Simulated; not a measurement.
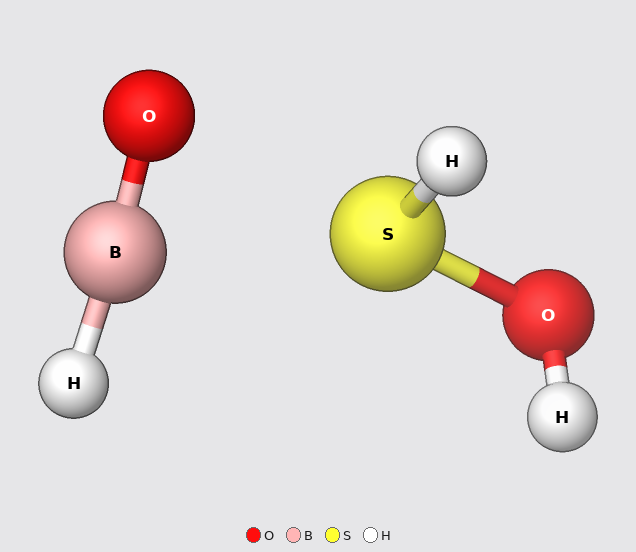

Source: calculation with the program.

Rendered structure (ball-and-stick style).

Identify the structure.

Formula BH₃O₂S. Judged by distances it falls into 2 fragments: H2OS, BHO. The point group is C1. Coordination: 1 O bent; 1 B linear; 1 S bent.

The PBE0-D4/def2-TZVP run behind this (7 atoms in its input) took 35 s on 2 threads of Arm Neoverse V1. The host was shared, so the time is rough. The program was a development build.
